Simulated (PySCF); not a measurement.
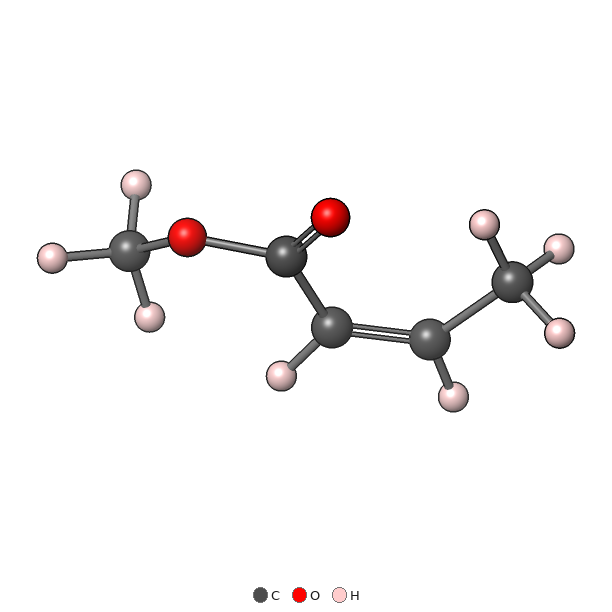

Geometry: an image of a reaction path computed with GFN2-xTB, not a minimum.

Identify the structure.

The molecule is C₅H₈O₂. SMILES: `C/C=C\C(=O)OC`. It has no ring. Among its groups: ester, alkene. Coordination: 2 C tetrahedral; 3 C trigonal planar; 1 O bent.

The PBE0/pcSseg-1 NMR shielding run behind this (15 atoms in its input) took 11 s of wall time on one thread of Intel Xeon 6975P-C, with a peak memory of 0.79 GiB. The host was shared with other jobs.
